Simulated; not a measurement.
Run report: ZrSiNH₈O₃F, nudged elastic band (part 2 of 2)

ZrSiNH₈O₃F; RHF/def2-SVP. It belongs to a series of runs on one base structure; here: band between the two ends.

Geometry of the input (Å):
```
Zr 0.0106  0.0478  0.3467
N  -0.5912  -0.6587  2.1919
H  -1.2448  -1.4158  2.3023
H  -0.2784  -0.3754  3.1025
O  1.9482  -0.1018  -0.1390
H  2.5046  -0.6266  -0.6899
O  -0.9731  1.5864  -0.3311
H  -1.6053  2.1732  -0.7013
F  -0.7051  -1.3983  -0.7190
O  1.2231  1.6074  1.6540
Si 2.9163  1.8176  1.5447
H  3.6237  0.6139  1.9934
H  3.3276  2.3012  0.2216
H  3.1630  2.9041  2.5277
H  0.7410  2.2786  2.1177
```

## The program's output, continued
```
NEB iter  29: max|band force component| = 3.848e-2 eV/Å  barrier→ = 0.3360 eV  barrier← = 1.7427 eV  CI = image 3  Δτ_max = 0.0091 Å  (272 SCF iters)
the calculation of the forces begins
reference -19553.10513476 eV, -718.5633601318 hartree; 37, 37 occupied and 122, 122 virtual orbitals, 1678 factors
1678 factors; integrals over basis functions are off by at most 1.0e-3 eV
mean field -19551.38274089 eV, -718.5000633245 hartree, gradient 1.1e-5 eV, S^2 0.000000; 1 other end points of the search recorded, 0 dependent functions left out
the calculation of the forces begins
reference -19551.38274089 eV, -718.5000633245 hartree; 37, 37 occupied and 122, 122 virtual orbitals, 1678 factors
NEB iter  30: max|band force component| = 3.848e-2 eV/Å  barrier→ = 0.3357 eV  barrier← = 1.7424 eV  CI = image 3  Δτ_max = 0.0000 Å  (472 SCF iters)
```

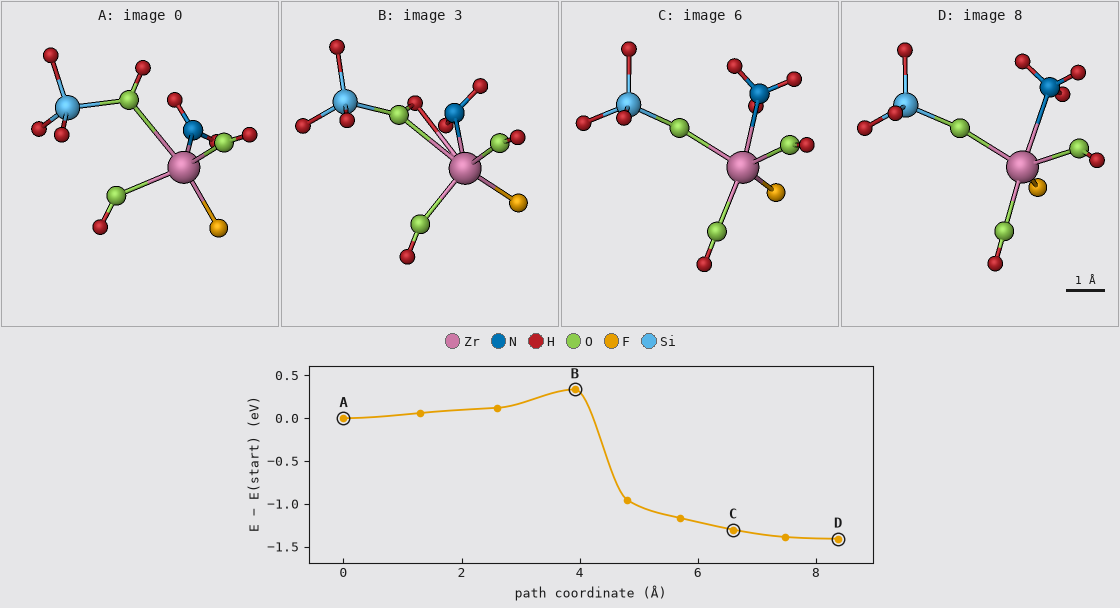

*Images of the last band (counted from 0; ball-and-stick, seen at a tilt) above the energy along the path; the line is a cubic interpolation that uses the forces.*

The highest image is number 3, 0.336 eV above the start and 1.742 eV above the end (the climbing image); the end lies 1.407 eV below the start. The path is 8.37 Å long. The band converged in 30 iterations.

```
Total energy: -19551.38274089 eV, -718.5000633245 hartree
Atom 0 at     0.070799     0.064618     0.183554 Å, force     0.003782     0.002992     0.004774 eV/Å
Atom 1 at    -0.259402    -0.270657     2.370679 Å, force    -0.005888    -0.015140     0.001942 eV/Å
Atom 2 at    -1.123006     0.047745     2.782679 Å, force     0.001638     0.000654    -0.001026 eV/Å
Atom 3 at    -0.078358    -1.181366     2.763500 Å, force     0.001146     0.001109    -0.001939 eV/Å
Atom 4 at     1.634591    -0.609652    -0.731921 Å, force    -0.021343    -0.014064    -0.006975 eV/Å
Atom 5 at     2.197726    -1.058824    -1.335296 Å, force     0.011373     0.008281     0.006681 eV/Å
Atom 6 at    -0.777478     1.632598    -0.540722 Å, force     0.002295    -0.002657    -0.009325 eV/Å
Atom 7 at    -1.166437     2.316332    -1.054238 Å, force    -0.000488     0.003060     0.005912 eV/Å
Atom 8 at    -1.183505    -1.318786    -0.324649 Å, force    -0.002053     0.002686    -0.000048 eV/Å
Atom 9 at     1.428830     1.229221     1.600880 Å, force    -0.020422    -0.009130     0.003583 eV/Å
Atom 10 at     2.816327     2.109444     1.805445 Å, force     0.001605    -0.000041     0.005921 eV/Å
Atom 11 at     3.963008     1.217907     2.090157 Å, force    -0.000457     0.000541     0.003552 eV/Å
Atom 12 at     3.081315     2.870160     0.567085 Å, force     0.001168    -0.001355     0.000144 eV/Å
Atom 13 at     2.651588     3.046449     2.939582 Å, force    -0.002020     0.002225    -0.001806 eV/Å
Atom 14 at     0.804298     0.658514     2.305369 Å, force     0.029663     0.020838    -0.011388 eV/Å
Dipole moment:     0.263049     0.282470     0.182582 e Å
this run last wrote the band of iteration 30 to [file]; this run last wrote the band within `neb.f_tol` of iteration 29 to [file]
```

## The last band as extended XYZ (Å, eV, eV/Å)
```
15
Properties=species:S:1:pos:R:3:forces:R:3 image=0 energy=-19551.71847
Zr    0.0106    0.0478    0.3467   -0.0058  -0.0006  -0.0102
N    -0.5912   -0.6587    2.1919   -0.0047  -0.0150  -0.0058
H    -1.2448   -1.4158    2.3023    0.0069   0.0099  -0.0034
H    -0.2784   -0.3754    3.1025    0.0004   0.0034   0.0071
O     1.9482   -0.1018   -0.1390   -0.0070  -0.0071   0.0014
H     2.5046   -0.6266   -0.6899   -0.0017   0.0049   0.0032
O    -0.9731    1.5864   -0.3311    0.0006  -0.0032   0.0063
H    -1.6053    2.1732   -0.7013    0.0027  -0.0019  -0.0011
F    -0.7051   -1.3983   -0.7190    0.0021   0.0030   0.0024
O     1.2231    1.6074    1.6540    0.0166   0.0144   0.0069
Si    2.9163    1.8176    1.5447   -0.0036   0.0088  -0.0011
H     3.6237    0.6139    1.9934   -0.0064   0.0029  -0.0022
H     3.3276    2.3012    0.2216   -0.0005  -0.0046   0.0039
H     3.1630    2.9041    2.5277   -0.0004  -0.0046  -0.0008
H     0.7410    2.2786    2.1177    0.0008  -0.0103  -0.0067
15
Properties=species:S:1:pos:R:3:forces:R:3 image=1 energy=-19551.65785
Zr    0.0288    0.0104    0.3543    0.0009  -0.0003   0.0027
N    -0.6635   -0.5448    2.2335   -0.0070  -0.0064  -0.0020
H    -1.6159   -0.8233    2.4004   -0.0134  -0.0423  -0.0175
H    -0.1241   -0.8130    3.0380    0.0083   0.0291   0.0168
O     1.9357   -0.2748   -0.1474    0.0032   0.0112   0.0079
H     2.3916   -0.7757   -0.8037    0.0053   0.0146   0.0058
O    -0.8855    1.5590   -0.3753   -0.0001   0.0023   0.0033
H    -1.3692    2.1925   -0.8710   -0.0063  -0.0002   0.0070
F    -0.7461   -1.3886   -0.7409    0.0063   0.0037  -0.0047
O     1.3124    1.4611    1.7314    0.0030   0.0013   0.0012
Si    2.9198    1.9708    1.5362   -0.0022  -0.0110  -0.0035
H     3.8598    0.8930    1.8714   -0.0007  -0.0148  -0.0045
H     3.1057    2.4879    0.1754    0.0017  -0.0127  -0.0058
H     3.0789    3.0711    2.5166    0.0082  -0.0082  -0.0090
H     0.8318    1.7281    2.5032   -0.0070   0.0336   0.0022
15
Properties=species:S:1:pos:R:3:forces:R:3 image=3 energy=-19551.38274
Zr    0.0708    0.0646    0.1836    0.0038   0.0030   0.0048
N    -0.2594   -0.2707    2.3707   -0.0059  -0.0151   0.0019
H    -1.1230    0.0477    2.7827    0.0016   0.0007  -0.0010
H    -0.0784   -1.1814    2.7635    0.0011   0.0011  -0.0019
O     1.6346   -0.6097   -0.7319   -0.0213  -0.0141  -0.0070
H     2.1977   -1.0588   -1.3353    0.0114   0.0083   0.0067
O    -0.7775    1.6326   -0.5407    0.0023  -0.0027  -0.0093
H    -1.1664    2.3163   -1.0542   -0.0005   0.0031   0.0059
F    -1.1835   -1.3188   -0.3246   -0.0021   0.0027   0.0000
O     1.4288    1.2292    1.6009   -0.0204  -0.0091   0.0036
Si    2.8163    2.1094    1.8054    0.0016   0.0000   0.0059
H     3.9630    1.2179    2.0902   -0.0005   0.0005   0.0036
H     3.0813    2.8702    0.5671    0.0012  -0.0014   0.0001
H     2.6516    3.0464    2.9396   -0.0020   0.0022  -0.0018
H     0.8043    0.6585    2.3054    0.0297   0.0208  -0.0114
15
Properties=species:S:1:pos:R:3:forces:R:3 image=4 energy=-19552.67461
Zr    0.2324    0.2176    0.1428    0.1047   0.0683  -0.0287
N    -0.3132   -0.2546    2.4390   -0.0197   0.0035   0.0474
H    -1.2158    0.0382    2.7747   -0.0499  -0.0182   0.0042
H    -0.1658   -1.2011    2.7497   -0.0285  -0.0134   0.0015
O     1.6259   -0.6022   -0.9033   -0.0014   0.0065  -0.1042
H     2.2086   -1.0729   -1.4676    0.0228  -0.0129  -0.0699
O    -0.7405    1.6947   -0.6175    0.0014   0.0158  -0.0338
H    -1.1500    2.3878   -1.1000   -0.0004   0.0107  -0.0424
F    -1.0967   -1.2127   -0.0830    0.0728   0.0404   0.1638
O     1.5147    1.2407    1.3812    0.0453   0.0077  -0.1414
Si    2.8581    2.0843    1.7314    0.0131   0.0222  -0.0454
H     3.9894    1.1783    2.0648    0.0126   0.0159  -0.0232
H     3.2575    2.9419    0.5908    0.0921   0.0570  -0.0056
H     2.6479    2.9623    2.9160   -0.0285  -0.0190  -0.0314
H     0.4077    0.3514    2.8031   -0.2364  -0.1845   0.3091
15
Properties=species:S:1:pos:R:3:forces:R:3 image=5 energy=-19552.88368
Zr    0.3283    0.1866    0.1673    0.0355  -0.0122   0.0113
N    -0.4488   -0.1089    2.4895   -0.0223   0.0055   0.0146
H    -1.4177    0.1026    2.6660   -0.0228   0.0119  -0.0250
H    -0.3150   -1.0727    2.7553   -0.0289   0.0370  -0.0146
O     1.5783   -0.4909   -1.1393   -0.0006   0.0271  -0.0504
H     2.1180   -1.0121   -1.7034   -0.0132   0.0236  -0.0482
O    -0.7846    1.6010   -0.5352   -0.0090  -0.0168   0.0173
H    -1.1658    2.2647   -1.0802   -0.0018  -0.0211   0.0079
F    -0.7962   -1.4262    0.1869    0.0444  -0.0374   0.0418
O     1.6947    1.1229    1.3176    0.0153  -0.0204  -0.0271
Si    2.9735    2.0513    1.7004    0.0239  -0.0163   0.0081
H     4.1574    1.2161    2.0229    0.0353   0.0085  -0.0079
H     3.3354    2.9718    0.5931    0.0146   0.0002   0.0146
H     2.6772    2.8789    2.9014   -0.0064  -0.0023  -0.0106
H     0.1256    0.4686    3.0797   -0.0638   0.0128   0.0681
15
Properties=species:S:1:pos:R:3:forces:R:3 image=7 energy=-19553.10514
Zr    0.4759    0.0652    0.2230    0.0205  -0.0323   0.0053
N    -0.6621    0.1897    2.4438   -0.0117  -0.0132  -0.0102
H    -1.6346    0.4337    2.3508   -0.0107   0.0220  -0.0141
H    -0.6200   -0.7205    2.8740   -0.0028   0.0124   0.0026
O     1.4375   -0.3017   -1.4137   -0.0043   0.0069  -0.0050
H     1.9182   -0.6294   -2.1501   -0.0118   0.0183  -0.0157
O    -0.9346    1.2942   -0.3381   -0.0260   0.0042  -0.0010
H    -1.3035    1.8359   -1.0131   -0.0136  -0.0165   0.0058
F    -0.0733   -1.7710    0.6163    0.0311   0.0025   0.0128
O     1.9052    0.9653    1.2728   -0.0301  -0.0395  -0.0146
Si    3.1487    1.9037    1.7496    0.0428   0.0222   0.0300
H     4.3882    1.1082    1.9176    0.0106  -0.0041   0.0047
H     3.4144    2.9826    0.7666    0.0075   0.0056  -0.0009
H     2.8349    2.5447    3.0542    0.0081  -0.0047   0.0011
H    -0.2346    0.8531    3.0684   -0.0097   0.0163  -0.0008
15
Properties=species:S:1:pos:R:3:forces:R:3 image=8 energy=-19553.12519
Zr    0.5186    0.0409    0.2540   -0.0006   0.0020  -0.0110
N    -0.6898    0.2635    2.4280   -0.0032   0.0051  -0.0104
H    -1.5077    0.8346    2.2891   -0.0012  -0.0002  -0.0019
H    -0.9904   -0.6431    2.7480    0.0004  -0.0006   0.0040
O     1.3926   -0.2630   -1.4436   -0.0109   0.0035   0.0141
H     1.8260   -0.4912   -2.2439    0.0021  -0.0025  -0.0016
O    -1.0500    1.0894   -0.3080    0.0020   0.0001  -0.0075
H    -1.4335    1.4676   -1.0809    0.0075  -0.0095   0.0152
F     0.2182   -1.8126    0.7861    0.0032   0.0061  -0.0051
O     1.9153    1.0568    1.2335   -0.0012  -0.0045   0.0000
Si    3.1931    1.9208    1.7655   -0.0005   0.0000  -0.0045
H     4.3869    1.0580    1.9379    0.0002  -0.0002   0.0011
H     3.5361    3.0100    0.8190   -0.0003   0.0029   0.0014
H     2.8812    2.5383    3.0811    0.0014  -0.0021   0.0013
H    -0.1363    0.6836    3.1564    0.0010   0.0000   0.0048
```

## Summary

```csv
quantity,value
outcome,converged
"highest image above the start",0.336 eV
"highest image above the end",1.742 eV
hardware,"4 threads of AMD EPYC (Zen 3), 32 GiB of memory available, shared host"
wall time,9.3 min (CPU time 34 min)
peak memory,0.5 GiB
```

## Remarks

Whether the highest image is a saddle point, and of what order, was not checked.
